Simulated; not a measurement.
Related calculations, starting from LaBi (honeycomb monolayer).

The cell holds 2 atoms: 1 La and 1 Bi. Its edges and angles: a = 5.405 Å, b = 5.405 Å, c = 23.200 Å, α = 90.0°, β = 90.0°, γ = 120.0°. Vacuum lies along c.

```
La Bi
1.0
     5.40528    0.00000    0.00000
    -2.70264    4.68111    0.00000
     0.00000    0.00000   23.20000
La Bi
1 1
Direct
  0.33333 0.66667 0.49958
  0.66667 0.33333 0.50042
```

The structure was relaxed with PBE. The runs that relaxed it are not among those shown. Spin-orbit coupling is left out unless a run names it. PAW set soft_2, made with PBE.

G0W0 on PBE, 3×3×1 mesh, default PAW files, bands and screening cutoff raised together. Program: an electronic-structure code.

| run | 1000 / bands | G0W0 gap (eV) |
| --- | --- | --- |
| 1447 bands, 105 eV | 0.6911 | 2.753 |
| 375 bands, 42 eV | 2.667 | 2.627 |
| 141 bands, 21 eV | 7.092 | 2.551 |

Fit the values against 1000 / bands by a straight line and predict the withheld run, 793 bands, 70 eV (1000 / bands = 1.261). How good is the prediction?

Least squares: the means are x = 3.483 and y = 2.644 eV; Σ(x − x̄)(y − ȳ) = -0.6276 and Σ(x − x̄)² = 21.49, so the slope is -0.02921.

G0W0: 2.746 −0.0292 x eV, with an r.m.s. residual of 0.029 eV. It predicts 2.709 eV; the run gave 2.703 eV, a miss of −0.006 eV, 3 % of the range of the series. The miss is well under the scatter of the fit, which is partly luck.

With all rows in place the slope between neighbours lies between -0.08873 and -0.0172, so the series is no line and its intercept is not to be trusted; the two rows nearest to it give 2.815 eV.

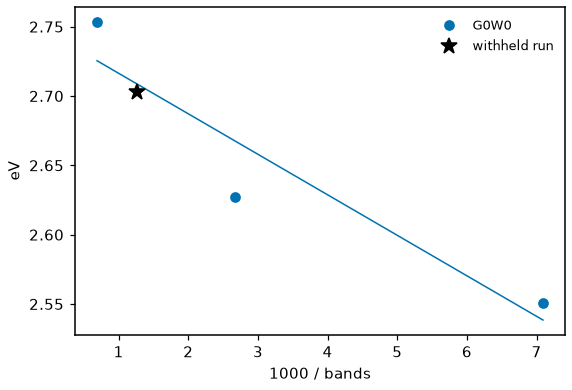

The fit and the withheld run.

Limits: not at the basis limit; f levels unsure; coarse mesh for a sheet; no spin-orbit coupling.

Wall times in the study that this comes from, which may hold more runs than are used here (G0W0, PBE, LaBi, 2 atoms, k-mesh 3×3×1, cutoff 420 eV, contour deformation), all on 4 threads of Arm Neoverse V1, shared host:

| empty bands | screening cutoff | wall time |
| --- | --- | --- |
| 780 | 70 eV | 5 min |
| 362 | 42 eV | 62 s |
| 128 | 21 eV | 13 s |
| 1434 | 105 eV | 14 min |

[Paths, hosts, dates, memory and timing lines, banners, echoed tables and standing remarks are left out of the program output.]

[Logs are printed without paths, hosts, clocks, repeated set-up lines and the standing remarks that a program may print on its own settings, such as how far it seeks lower states.]

[Runs of the session that timed out or met a known fault of the program may be left out.]

[Cells called generated may have been cut or substituted from an entry of the Crystallography Open Database or the Materials Project.]

[Hosts, paths, dates, database ids (printed as entryN), source tags and the programs' standing remarks are cut or masked in the printed files.]
